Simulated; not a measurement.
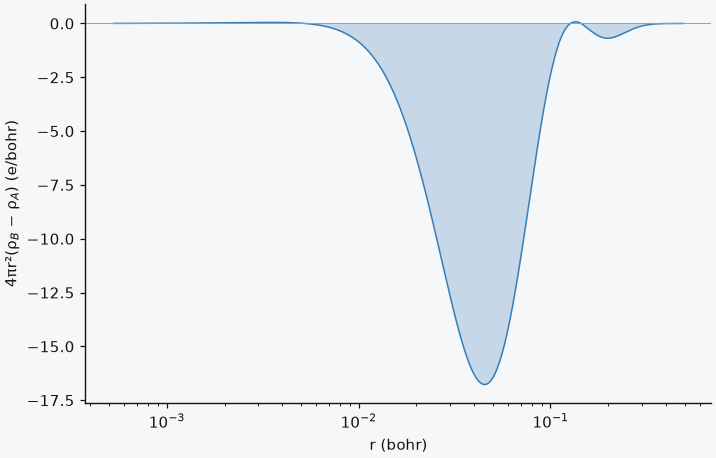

Two charge states of americium were computed: Am⁷⁸⁺ in [Ne] 3s2 3p5; Am⁷⁹⁺ in [He] 2s2 2p5 3s2 3p5. Method: non-relativistic Kohn-Sham, r2SCAN, spin-unpolarised, spherical densities, point nucleus; computed with the in-house radial solver.

The plot shows the radial density of run B less that of run A; on the logarithmic r axis, areas aren't charges.

Question: Which run is A and which is B? Where does the charge move?

Answer: A is Am⁷⁸⁺ in [Ne] 3s2 3p5; B is Am⁷⁹⁺ in [He] 2s2 2p5 3s2 3p5. B holds hardly more charge than A anywhere and 1.0 electrons fewer where it is negative (most at r = 0.046 bohr), a net change of −1. The energy of B less that of A is 25.12 keV.

Run times: two timed runs behind this took 0.06 s of wall time each, on one thread (processor not recorded).
